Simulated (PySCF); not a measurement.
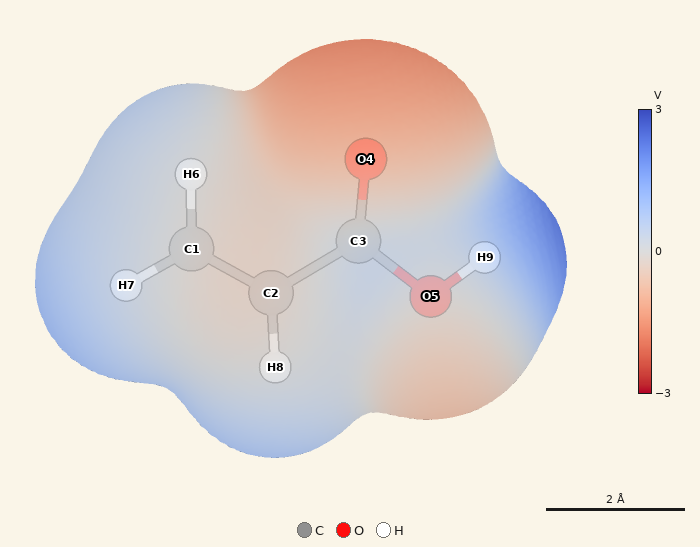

Figure. C3H4O2 (SMILES C=CC(=O)O). The electrostatic potential painted on the density surface at 0.001 e/bohr³, seen across its widest extent; the colour scale runs from red (negative) to blue (positive).

Geometry: PBE0-D3(BJ)/def2-SVP.

Level of theory: PBE0/pcSseg-1, SCF density, in a chloroform solvent model, non-relativistic in PySCF 2.14.0.

```xyz
9

C    -1.5228    0.4386   -0.2309
C    -0.4990   -0.4084   -0.1133
C     0.8922    0.0748   -0.2804
O     1.2158    1.2114   -0.5159
O     1.7814   -0.9183   -0.1375
H    -1.3321    1.4931   -0.4515
H    -2.5574    0.1086   -0.1128
H    -0.6361   -1.4703    0.1057
H     2.6570   -0.5194   -0.2557
```

Where is the surface potential most negative and most positive?

The most negative region (about −1.6 V, or −37 kcal/mol for a unit charge) lies over O4, the most positive (about +2.2 V, or +51 kcal/mol for a unit charge) over H9. O4 is a likely acceptor of a hydrogen bond.

How polar is the molecule by this calculation?

Its dipole moment is 1.80 D.

The PBE0/pcSseg-1 NMR shielding run behind this (9 atoms in its input) took 7.4 s of wall time on one thread of Arm Neoverse V2, with a peak memory of 0.51 GiB. The host was shared with other jobs.
